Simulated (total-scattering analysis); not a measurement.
# Who sits next to whom in liquid Cu₇₁Ta₂₉?

The sample is liquid Cu₇₁Ta₂₉ at 1350 K, 600 atoms in a periodic box. The method: classical molecular dynamics, EAM Cu-Ta potential (Zhou, Johnson and Wadley, Phys. Rev. B 69, 144113 (2004)). The density is 11.04 g/cm³. All curves are averages over 8.0 ps. How it was made: 600 atoms placed at random at 10.7 g/cm³, melted at 4440 K for 8 ps, cooled at 50 K/ps. Whether it lies above its melting point isn't tested.

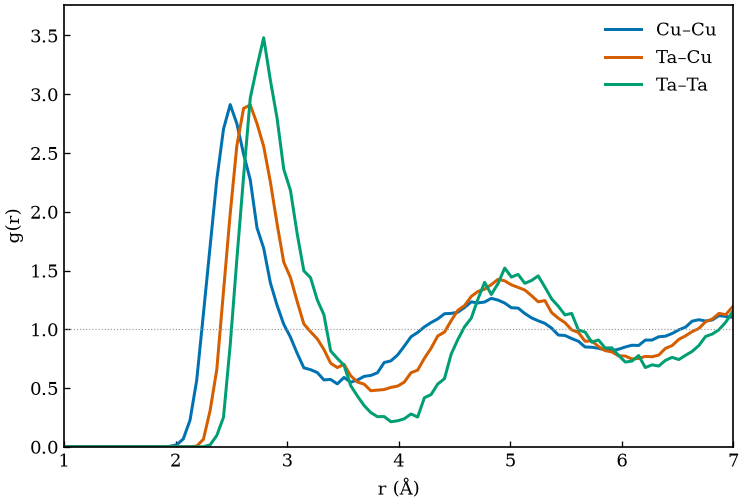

The Cu–Cu curve has its first peak at 2.48 Å and its first minimum at 3.50 Å. Counting up to there gives 8.39 Cu atoms around each Cu. g(r) doesn't fall to zero there (it stays at 0.56), so the count depends somewhat on where the shell is taken to end. At larger r the curves settle towards 1, since the order is only local. Where g is still large at the end of a shell, the count depends much on where that end is set.

| pair a–b | first peak (Å) | end of the first shell (Å) | g there | b around a | a around b |
| --- | --- | --- | --- | --- | --- |
| Cu–Cu | 2.48 | 3.50 | 0.56 | 8.39 | 8.39 |
| Ta–Cu | 2.65 | 3.82 | 0.49 | 10.63 | 4.41 |
| Ta–Ta | 2.80 | 3.96 | 0.22 | 4.86 | 4.86 |

Values given without a source come from calculations.

The run (LAMMPS, dynamics of 65988 steps in all, Ta22Cu53, 600 atoms) took 79 s on 1 thread of Arm Neoverse V1, shared host.
